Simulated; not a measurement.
System: the Po⁸¹⁺ ion, configuration [He] 2s1. Method: Dirac Kohn-Sham, PBE, spin-unpolarised, spherical densities, point nucleus; computed with the in-house radial solver.

```
Z 84
configuration [He] 2s1 2p0 3s0
relativity Dirac
functional pbe,pbe
spin unpolarised
j_filling average
nucleus point
c 137.035999084
```

Wanted: the number of electrons inside radius r (solid) and the radial density 4πr²ρ (dashed).

The count levels off at 3 electrons. Half of them lie within 0.0193 bohr, 90 % within 0.0735 bohr and 99 % within 0.119 bohr. The radial density has a single maximum, so no shell boundary shows.

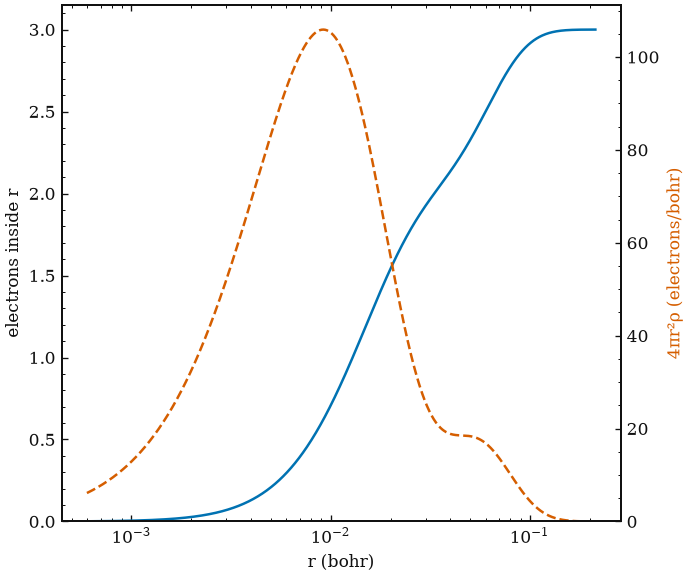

The run behind this took 0.04 s of wall time on one thread (processor not recorded).
